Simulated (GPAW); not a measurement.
# Core-hole calculation of the Co K edge in AlCo (Pm-3m), part 2 of 4

Aim: the dependence of the Co K near-edge features of AlCo (Pm-3m) on volume.

GPAW 26.7.0; X-ray absorption from dipole matrix elements to empty bands, plane-wave PAW LDA.

So far. Step 2 (The field without a hole): The mesh shows no gap, so the system is treated as a metal and the core electron is put at the Fermi level (neutral cell).

**4. Spectrum with XCH, Co atom 1**

The holes are 5.6 Å apart. In GPAW the data set carries the hole's charge, so charge=0 means a charged cell and charge=-1 a neutral one. The excited electron is kept in the cell, where it fills the lowest empty states and screens the hole. After the field has converged, empty bands are computed with the density fixed and the dipole matrix elements are summed.

The absorber has 8 Al at 2.44 Å and 6 Co at 2.82 Å (cube and octahedron, as in bcc, site symmetry m-3m).

Contents of xas.py:

```python
import numpy as np
from ase import Atoms
from ase.parallel import parprint, paropen
from gpaw import GPAW, PW, FermiDirac, Mixer, MixerDif, setup_paths
from gpaw.test import gen
setup_paths.insert(0, '.')
gen('Co', name='fch1s', xcname='LDA', corehole=(1, 0, 1), write_xml=True)
from gpaw.mpi import world
world.barrier()

atoms = Atoms('Co8Al8',
    cell=[[5.63880642, 0, 0],
     [0, 5.63880642, 0],
     [0, 0, 5.63880642]],
    scaled_positions=[[0.25, 0.25, 0.25],
     [0.25, 0.25, 0.75],
     [0.25, 0.75, 0.25],
     [0.75, 0.25, 0.25],
     [0.25, 0.75, 0.75],
     [0.75, 0.25, 0.75],
     [0.75, 0.75, 0.25],
     [0.75, 0.75, 0.75],
     [0, 0, 0],
     [0, 0, 0.5],
     [0, 0.5, 0],
     [0.5, 0, 0],
     [0, 0.5, 0.5],
     [0.5, 0, 0.5],
     [0.5, 0.5, 0],
     [0.5, 0.5, 0.5]],
    magmoms=[3.0, 3.0, 3.0, 3.0, 3.0, 3.0, 3.0, 3.0, 0.0, 0.0, 0.0, 0.0, 0.0, 0.0, 0.0, 0.0],
    pbc=True)
atoms.calc = calc = GPAW(legacy_gpaw=True, mode=PW(430, force_complex_dtype=True), xc='LDA', setups={0: 'fch1s'},
    kpts={'size': (4, 4, 4), 'gamma': True}, occupations=FermiDirac(0.1),
    charge=-1, mixer=MixerDif(0.05, 8, 50), maxiter=150,
    convergence={'density': 0.0001, 'eigenstates': 1e-6}, txt='scf.txt')
energy = atoms.get_potential_energy() + calc.get_reference_energy()
ef = calc.get_fermi_level()
out = dict(energy=energy, fermi=ef, forces=atoms.get_forces().tolist(), magmoms=atoms.get_magnetic_moments().tolist())
parprint(f'all-electron energy {energy:.4f} eV, Fermi level {ef:.4f} eV')
ev = np.array([[calc.get_eigenvalues(k, s) for k in range(len(calc.get_ibz_k_points()))] for s in range(calc.get_number_of_spins())])
out['homo'], out['lumo'], out['counts'] = ev[ev < ef].max(), ev[ev > ef].min(), sorted(set((ev < ef).sum((0, 2)).tolist()))
out['filled'] = (ev[:, 0] < ef).sum(1).tolist()

from ase.units import Ha
from gpaw.xas import dipole_matrix_elements
nb = int(calc.get_number_of_electrons() / 2) + 149
top, nb = nb, nb + 8 + nb // 12
nscf = calc.fixed_density(kpts={'size': (6, 6, 6), 'gamma': True}, nbands=nb,
    convergence={'bands': top, 'eigenstates': 5e-3}, maxiter=60, txt='nscf.txt')
cell = atoms.cell.array
ops = [cell.T @ U.T @ np.linalg.inv(cell.T) for U in nscf.wfs.kd.symmetry.op_scc]
E = np.arange(-6, 34, 0.1)
fwhm = np.interp(E, [4, 25], [1.33, 3.5])
Y, X, zero, highest = 0, 0, 1e9, 1e9
for spin in range(nscf.get_number_of_spins()):
    wfs = nscf.wfs
    mine = wfs.bd.get_slice()  # this rank's bands
    A = dipole_matrix_elements(wfs.setups[0])
    eps = np.zeros((wfs.kd.nibzkpts, nb))
    d = np.zeros((3, A.shape[1], wfs.kd.nibzkpts, nb), complex)
    for kpt in wfs.kpt_u:
        if kpt.s == spin and 0 in kpt.P_ani:
            eps[kpt.k, mine] = kpt.eps_n * Ha
            d[:, :, kpt.k, mine] = (kpt.weight * wfs.nspins / 2) ** 0.5 * np.inner(A, kpt.P_ani[0])
    world.sum(eps)
    world.sum(d)
    T = np.einsum('amkn,bmkn->abkn', d, d.conj()).real
    T = sum(np.einsum('ai,ijkn,bj->abkn', R, T, R) for R in ops) / len(ops)
    empty = eps > ef
    zero, highest = min(zero, eps[empty].min()), min(highest, eps[:, top - 1].min())
    lines = [(eps, T, empty)] if spin == 0 else lines + [(eps, T, empty)]
for eps, T, empty in lines:
    f = np.einsum('aakn->akn', T).reshape(3, -1)
    x = eps.ravel() - zero
    w = np.interp(x, E, fwhm) / 2.35482
    g = np.exp(-0.5 * ((E[:, None] - x) / w) ** 2) / (w * (2 * np.pi) ** 0.5)
    Y = Y + (f * empty.ravel()) @ g.T
    X = X + (f * ~empty.ravel()) @ g.T
out.update(E=E.round(2).tolist(), xas=Y.tolist(), xes=X.tolist(), zero=zero, valid=highest - zero, nk=len(eps), nb=nb)
for i in range(0, len(E), 10):
    parprint(f'{E[i]:7.2f}', *(f'{v:10.3e}' for v in Y[:, i]))
import json
with paropen('out.json', 'w') as f:
    json.dump(out, f)
```

Launch:

```console
> OMP_NUM_THREADS=1 mpirun -n 4 gpaw python xas.py
```

Numbers of over 12 decimals in the logs are rounded to 6 here.

Output:

```text
Input parameters:
  charge: -1
  convergence: {density: 0.0001,
                eigenstates: 1e-06}
  kpts: {gamma: True,
         size: (4, 4, 4)}
  maxiter: 150
  mixer: {backend: pulay,
          beta: 0.05,
          method: difference,
          nmaxold: 8,
          weight: 50}
  mode: {ecut: 430.0,
         force_complex_dtype: True,
         name: pw}
  occupations: {fixmagmom: False,
                name: fermi-dirac,
                width: 0.1}
  setups: {0: fch1s}

Initialize ...

[... PAW data sets ...]

Reference energy: -347601.211652  # eV

Spin-polarized calculation.
Initial magnetic moment: 24.000000

[... convergence settings ...]
Symmetries present (total): 6
  [... symmetry matrices ...]

64 k-points: 4 x 4 x 4 Monkhorst-Pack grid + [1/8,1/8,1/8]
13 k-points in the irreducible part of the Brillouin zone
       k-points in crystal coordinates                weights
   0:     0.00000000    0.00000000    0.00000000          1/64
   1:     0.25000000    0.00000000   -0.25000000          6/64
   2:     0.25000000    0.00000000    0.00000000          6/64
   3:     0.25000000    0.25000000   -0.25000000          6/64
   4:     0.25000000    0.25000000    0.00000000          6/64
   5:     0.25000000    0.25000000    0.25000000          2/64
   6:     0.50000000    0.00000000    0.00000000          3/64
   7:     0.50000000    0.25000000   -0.25000000          6/64
   8:     0.50000000    0.25000000    0.00000000         12/64
   9:     0.50000000    0.25000000    0.25000000          6/64
          ...
  12:     0.50000000    0.50000000    0.50000000          1/64

Wave functions: Plane wave expansion
  Cutoff energy: 430.000 eV
  Number of coefficients (min, max): 3588, 3695
  Pulay-stress correction: 0.000000 eV/Ang^3 (de/decut=0.000000)
  Using FFTW library
  Wavefunction extrapolation:
    Improved wavefunction reuse through dual PAW basis

Occupation numbers: Fermi-Dirac:
  width: 0.1000  # eV

Eigensolver
   Davidson(niter=2)

Densities:
  Coarse grid: 27*27*27 grid
  Fine grid: 54*54*54 grid
  Total Charge: 0.000000

Density mixing:
  Method: difference
  Backend: pulay
  Linear mixing parameter: 0.05
  old densities: 8
  Width of damping distribution: 1.1
  Damping of long wavelength oscillations: 50

[... Hamiltonian set-up ...]
Number of atoms: 16
Number of atomic orbitals: 104
Number of bands in calculation: 77
Number of valence electrons: 97
Bands to converge: occupied

... initialized

Initializing position-dependent things.

Density initialized from atomic densities
Creating initial wave functions:
  77 bands from LCAO basis set

Positions:
   0 Co     1.409702    1.409702    1.409702    ( 0.0000,  0.0000,  3.0000)
   1 Co     1.409702    1.409702    4.229105    ( 0.0000,  0.0000,  3.0000)
   2 Co     1.409702    4.229105    1.409702    ( 0.0000,  0.0000,  3.0000)
   3 Co     4.229105    1.409702    1.409702    ( 0.0000,  0.0000,  3.0000)
   4 Co     1.409702    4.229105    4.229105    ( 0.0000,  0.0000,  3.0000)
   5 Co     4.229105    1.409702    4.229105    ( 0.0000,  0.0000,  3.0000)
   6 Co     4.229105    4.229105    1.409702    ( 0.0000,  0.0000,  3.0000)
[...]
13 Al     2.819403    0.000000    2.819403    ( 0.0000,  0.0000,  0.0000)
  14 Al     2.819403    2.819403    0.000000    ( 0.0000,  0.0000,  0.0000)
  15 Al     2.819403    2.819403    2.819403    ( 0.0000,  0.0000,  0.0000)

Unit cell:
           periodic     x           y           z      points  spacing
  1. axis:    yes    5.638806    0.000000    0.000000    27     0.2088
  2. axis:    yes    0.000000    5.638806    0.000000    27     0.2088
  3. axis:    yes    0.000000    0.000000    5.638806    27     0.2088

  Lengths:   5.638806   5.638806   5.638806
  Angles:   90.000000  90.000000  90.000000

Effective grid spacing dv^(1/3) = 0.2088

iter:   1  -169.254662                   +24.1827
[...]
Converged after 30 iterations.

Dipole moment: (-0.054867, -0.054867, -0.054861) |e|*Ang

Total magnetic moment: (0.000000, 0.000000, -0.016557)
Local magnetic moments:
   0 Co ( 0.000000,  0.000000, -0.013617)
   1 Co ( 0.000000,  0.000000, -0.000344)
   2 Co ( 0.000000,  0.000000, -0.000344)
   3 Co ( 0.000000,  0.000000, -0.000344)
   4 Co ( 0.000000,  0.000000,  0.000183)
   5 Co ( 0.000000,  0.000000,  0.000183)
   6 Co ( 0.000000,  0.000000,  0.000183)
   7 Co ( 0.000000,  0.000000, -0.000471)
   8 Al ( 0.000000,  0.000000,  0.000105)
   9 Al ( 0.000000,  0.000000,  0.000105)
  10 Al ( 0.000000,  0.000000,  0.000105)
  11 Al ( 0.000000,  0.000000,  0.000105)
  12 Al ( 0.000000,  0.000000,  0.000105)
  13 Al ( 0.000000,  0.000000,  0.000105)
  14 Al ( 0.000000,  0.000000,  0.000105)
  15 Al ( 0.000000,  0.000000,  0.000105)

Energy contributions relative to reference atoms: (reference = -347601.211652)

Kinetic:       +220.131423
Potential:     -175.254849
External:        +0.000000
XC:            -207.413457
Entropy (-ST):   -0.290264
Local:           +1.682836
SIC:             +0.000000
--------------------------
Free energy:   -161.144310
Extrapolated:  -160.999178

Spin contamination: 0.003607 electrons
Showing only first 2 kpts
                      Up                     Down
 Kpt  Band  Eigenvalues  Occupancy  Eigenvalues  Occupancy
  0    46      9.66938    0.99605      9.65902    0.99644
  0    47      9.98069    0.91810      9.98060    0.91816
  0    48     10.02206    0.88112     10.02184    0.88135
  0    49     10.02206    0.88112     10.02184    0.88135

  1    46      9.38151    0.99978      9.38127    0.99978
  1    47     10.02853    0.87418     10.01938    0.88389
  1    48     10.25774    0.41248     10.25514    0.41878
  1    49     10.38505    0.16427     10.38403    0.16566

Fermi level: 10.22237

No gap
No difference between direct/indirect transitions

Forces in eV/Ang:
  0 Co    0.00077    0.00077    0.00077
  1 Co    0.00041    0.00041   -0.00046
  2 Co    0.00041   -0.00046    0.00041
  3 Co   -0.00046    0.00041    0.00041
  4 Co    0.00043   -0.00041   -0.00041
  5 Co   -0.00041    0.00043   -0.00041
  6 Co   -0.00041   -0.00041    0.00043
[...]
13 Al    0.10713   -0.10717    0.10713
 14 Al    0.10713    0.10713   -0.10717
 15 Al    0.10717    0.10717    0.10717
Scalar-relativistic atomic LDA calculation for Co (Cobalt, Z=27)
Core hole in 1s state (1s occupation: 1.0)
600 radial gridpoints.
|------------------------------------------------|
|------------------------------------------------|
[... the atom generator's iteration count ...]

Energy contributions:
-------------------------
Kinetic:    +1117.527765
XC:           -49.533280
Potential:  -2174.368641
-------------------------
Total:      -1106.374157

state      eigenvalue         ekin         rmax
-----------------------------------------------
1s^1.0 :  -290.074414   367.184648        0.037
2s^2.0 :   -35.766375    70.465480        0.209
2p^6.0 :   -31.568416    70.010072        0.166
3s^2.0 :    -4.531985    15.727089        0.647
3p^6.0 :    -3.199134    14.176885        0.646
3d^7.0 :    -0.908936     9.869605        0.615
4s^2.0 :    -0.553139     1.874503        2.055
4p^0.0 :    -0.331654     1.233177        2.485
-----------------------------------------------
(units: Bohr and Hartree)

Generating PAW setup
Kinetic energy of the core from tauc = 1052.72427146323
Cutoffs:
rc(s)=1.900
rc(p)=2.000
rc(d)=1.900
rc(vbar)=1.710
rc(comp)=1.900
rc(nct)=2.000

Kinetic energy of the core states: 1044.691527
Charge: 1.0
Core electrons: 17.0
Valence electrons: 9.0
Pseudo-core charge: 0.800532
Shape function alpha=2.770
Pseudo-electron charge 4.516357
state    eigenvalue         norm
--------------------------------
4s(2) :    -0.553139     1.014595
*s    :     0.446861
4p(0) :    -0.331654     0.998497
*p    :     0.668346
3d(7) :    -0.908936     0.240948
*d    :     0.091064
--------------------------------

Diagonalizing with gridspacing h=0.050

state   all-electron     PAW
-------------------------------
4s:      -0.553139    -0.553334
4p:      -0.331654    -0.331796
3d:      -0.908936    -0.909580
*f:                   -0.020264
-------------------------------
all-electron energy -347762.2108 eV, Fermi level 10.2224 eV
  -6.00  4.738e-33  4.738e-33  4.738e-33
  -5.00  1.609e-25  1.609e-25  1.609e-25
  -4.00  2.464e-19  2.464e-19  2.464e-19
  -3.00  1.735e-14  1.735e-14  1.735e-14
  -2.00  5.835e-11  5.835e-11  5.835e-11
  -1.00  1.017e-08  1.017e-08  1.017e-08
  -0.00  1.183e-07  1.183e-07  1.183e-07
[...]
31.00  6.405e-07  6.405e-07  6.405e-07
  32.00  5.784e-07  5.784e-07  5.784e-07
  33.00  5.061e-07  5.061e-07  5.061e-07
```

The job ended after 6.7 min (4 MPI ranks of Intel Xeon Platinum 8488C (Sapphire Rapids), shared host; peak memory 0.72 GiB; 27 min of CPU time).

The Co K spectrum, Co atom 1, excited-electron core hole (neutral cell) (energy from the lowest empty level; intensity scaled to a mean of 1 over the first 20 eV):

```
E (eV)  intensity
  -2.0       0.00
  -0.5       0.15
   1.0       0.61
   2.5       0.55
   4.0       0.82
   5.5       0.82
   7.0       0.94
   8.5       1.04
  10.0       1.19
  11.5       0.97
  13.0       1.00
  14.5       1.08
  16.0       1.21
  17.5       1.38
  19.0       1.42
  20.5       1.44
  22.0       1.42
  23.5       1.37
  25.0       1.53
  26.5       1.92
  28.0       2.23
  29.5       2.20
  31.0       1.99
```

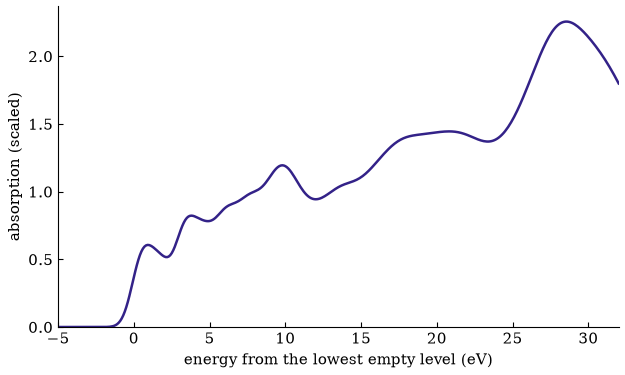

The Co K edge, Co atom 1, excited-electron core hole (neutral cell): main maxima at 9.8, 20.8 and 28.6 eV.

Main maxima below 30 eV (height): 0.9 eV (0.61), 9.8 eV (1.19), 20.8 eV (1.44) and 28.6 eV (2.26). A K edge sees empty p states, which here mix into the lowest empty bands, so that weight starts at the zero.

The total-energy difference is 7688.96 eV. The tabulated edge of the element is 7709 eV. The functional leaves an error in such absolute values: in the free atom LDA prices this hole 16.9 eV below PBE (computed apart), and PBE is itself good to a few eV.

**5. Reference energy of the supercell**

The cell changes for the next run, so it gets a reference energy of its own.

The cell differs from the one that the last finished run ended in (a 5.639 → 5.524 Å, b 5.639 → 5.524 Å, c 5.639 → 5.524 Å).

Contents of scf.py:

```python
import numpy as np
from ase import Atoms
from ase.parallel import parprint, paropen
from gpaw import GPAW, PW, FermiDirac, Mixer, MixerDif, setup_paths
from gpaw.test import gen
setup_paths.insert(0, '.')
gen('Co', name='nch1s', xcname='LDA', corehole=(1, 0, 0), write_xml=True)
from gpaw.mpi import world
world.barrier()

atoms = Atoms('Co8Al8',
    cell=[[5.52369644, 0, 0],
     [0, 5.52369644, 0],
     [0, 0, 5.52369644]],
    scaled_positions=[[0.25, 0.25, 0.25],
     [0.25, 0.25, 0.75],
     [0.25, 0.75, 0.25],
     [0.75, 0.25, 0.25],
     [0.25, 0.75, 0.75],
     [0.75, 0.25, 0.75],
     [0.75, 0.75, 0.25],
     [0.75, 0.75, 0.75],
     [0, 0, 0],
     [0, 0, 0.5],
     [0, 0.5, 0],
     [0.5, 0, 0],
     [0, 0.5, 0.5],
     [0.5, 0, 0.5],
     [0.5, 0.5, 0],
     [0.5, 0.5, 0.5]],
    magmoms=[3.0, 3.0, 3.0, 3.0, 3.0, 3.0, 3.0, 3.0, 0.0, 0.0, 0.0, 0.0, 0.0, 0.0, 0.0, 0.0],
    pbc=True)
atoms.calc = calc = GPAW(legacy_gpaw=True, mode=PW(430, force_complex_dtype=True), xc='LDA', setups={0: 'nch1s'},
    kpts={'size': (4, 4, 4), 'gamma': True}, occupations=FermiDirac(0.1),
    charge=0, mixer=MixerDif(0.05, 8, 50), maxiter=150,
    convergence={'density': 0.0001, 'eigenstates': 1e-6}, txt='scf.txt')
energy = atoms.get_potential_energy() + calc.get_reference_energy()
ef = calc.get_fermi_level()
out = dict(energy=energy, fermi=ef, forces=atoms.get_forces().tolist(), magmoms=atoms.get_magnetic_moments().tolist())
parprint(f'all-electron energy {energy:.4f} eV, Fermi level {ef:.4f} eV')
ev = np.array([[calc.get_eigenvalues(k, s) for k in range(len(calc.get_ibz_k_points()))] for s in range(calc.get_number_of_spins())])
out['homo'], out['lumo'], out['counts'] = ev[ev < ef].max(), ev[ev > ef].min(), sorted(set((ev < ef).sum((0, 2)).tolist()))
out['filled'] = (ev[:, 0] < ef).sum(1).tolist()
import json
with paropen('out.json', 'w') as f:
    json.dump(out, f)
```

Launch:

```console
> OMP_NUM_THREADS=1 mpirun -n 4 gpaw python scf.py
```

Output:

```text
Input parameters:
  convergence: {density: 0.0001,
                eigenstates: 1e-06}
  kpts: {gamma: True,
         size: (4, 4, 4)}
  maxiter: 150
  mixer: {backend: pulay,
          beta: 0.05,
          method: difference,
          nmaxold: 8,
          weight: 50}
  mode: {ecut: 430.0,
         force_complex_dtype: True,
         name: pw}
  occupations: {fixmagmom: False,
                name: fermi-dirac,
[...]
*s    :     0.791543
4p(0) :    -0.050964     0.994237
*p    :     0.949036
3d(7) :    -0.310948     0.336991
*d    :     0.689052
--------------------------------

Diagonalizing with gridspacing h=0.050

state   all-electron     PAW
-------------------------------
4s:      -0.208457    -0.208580
4p:      -0.050964    -0.050994
3d:      -0.310948    -0.311607
*f:                    0.071191
-------------------------------
all-electron energy -355451.0014 eV, Fermi level 11.0680 eV
[key lines of the parts left out:]
Converged after 19 iterations.
Dipole moment: (-0.000000, -0.000000, -0.000000) |e|*Ang
Free energy:   -117.619391
Fermi level: 11.06800
```

Elapsed: 64 s, on 4 MPI ranks; peak memory 0.38 GiB; 4.2 min of CPU time.

Reference energy: -355451.001 eV with the cores included.

**6. Spectrum with XCH, Co atom 1**

Shorter bonds are expected to push antibonding states and scattering resonances up, and longer ones down; the cell is scaled to test that.

Changed against the first core-hole run: volume scale from 1 to 0.94.

xas.py, as its differences from that of step 4:

```diff
@@ -11,5 +11,5 @@
 atoms = Atoms('Co8Al8',
-    cell=[[5.63880642, 0, 0],
-     [0, 5.63880642, 0],
-     [0, 0, 5.63880642]],
+    cell=[[5.52369644, 0, 0],
+     [0, 5.52369644, 0],
+     [0, 0, 5.52369644]],
     scaled_positions=[[0.25, 0.25, 0.25],
@@ -46,3 +46,3 @@
 from gpaw.xas import dipole_matrix_elements
-nb = int(calc.get_number_of_electrons() / 2) + 149
+nb = int(calc.get_number_of_electrons() / 2) + 143
 top, nb = nb, nb + 8 + nb // 12
```

Launch:

```console
> OMP_NUM_THREADS=1 mpirun -n 4 gpaw python xas.py
```

Output:

```text
Input parameters:
  charge: -1
  convergence: {density: 0.0001,
                eigenstates: 1e-06}
  kpts: {gamma: True,
         size: (4, 4, 4)}
  maxiter: 150
  mixer: {backend: pulay,
          beta: 0.05,
          method: difference,
          nmaxold: 8,
          weight: 50}
  mode: {ecut: 430.0,
         force_complex_dtype: True,
         name: pw}
  occupations: {fixmagmom: False,
[...]
4s:      -0.553139    -0.553334
4p:      -0.331654    -0.331796
3d:      -0.908936    -0.909580
*f:                   -0.020264
-------------------------------
all-electron energy -347761.9495 eV, Fermi level 11.0750 eV
  -6.00  1.783e-33  1.783e-33  1.783e-33
  -5.00  7.105e-26  7.105e-26  7.105e-26
  -4.00  1.283e-19  1.283e-19  1.283e-19
  -3.00  1.068e-14  1.068e-14  1.068e-14
[...]
32.00  6.688e-07  6.688e-07  6.688e-07
  33.00  6.152e-07  6.152e-07  6.152e-07
[key lines of the parts left out:]
Converged after 24 iterations.
Dipole moment: (-0.056206, -0.056206, -0.056201) |e|*Ang
Free energy:   -160.868911
Fermi level: 11.07504
```

Elapsed: 6 min, on 4 MPI ranks; peak memory 0.71 GiB; 24 min of CPU time.

```
E (eV)  first run  this run
  -2.0       0.00      0.00
  -1.0       0.03      0.03
   0.0       0.37      0.37
   1.0       0.61      0.65
   2.0       0.52      0.56
   3.0       0.69      0.67
   4.0       0.82      0.88
   5.0       0.78      0.81
   6.0       0.88      0.87
   7.0       0.94      0.95
   8.0       1.00      1.04
   9.0       1.11      1.13
  10.0       1.19      1.28
  11.0       1.03      1.15
  12.0       0.94      0.95
  13.0       1.00      0.94
  14.0       1.06      1.01
  15.0       1.11      1.05
  16.0       1.21      1.12
  17.0       1.33      1.24
  18.0       1.40      1.35
  19.0       1.42      1.40
  20.0       1.44      1.43
  21.0       1.44      1.47
  22.0       1.42      1.50
  23.0       1.38      1.49
  24.0       1.39      1.43
  25.0       1.53      1.42
  26.0       1.78      1.53
  27.0       2.06      1.75
  28.0       2.23      2.04
  29.0       2.24      2.26
  30.0       2.14      2.33
  31.0       1.99      2.26
  32.0       1.80      2.13
```

The scaled spectrum changes by 8 % r.m.s. The highest intensity below 24 eV goes from 20.8 eV (1.44) to 22.3 eV (1.51).

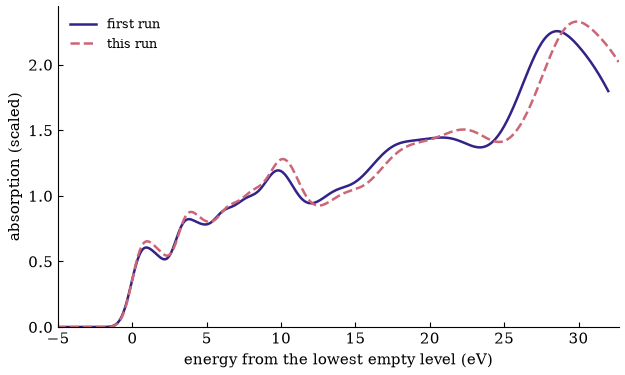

The effect of the change (volume scale from 1 to 0.94).

The photon energy of the zero moves by +0.09 eV.

[end of part 2 of 4]

[Banner, clock and machine lines of the logs are left out without a mark of their own.]

[Logs are printed without paths, hosts, clocks, repeated set-up lines and the standing remarks that a program may print on its own settings, such as how far it seeks lower states.]

[Hosts, paths, dates, database ids (printed as entryN), source tags and the programs' standing remarks are cut or masked in the printed files.]

[Lists of maxima count a maximum above −3 eV only where it reaches 4 % of the highest in the window and stands out from its surroundings by 2 % of it (1.5 % where it reaches 55 %); shoulders and weaker maxima are passed over, and of the rest the first, up to two pre-edge ones and the few strongest are named.]
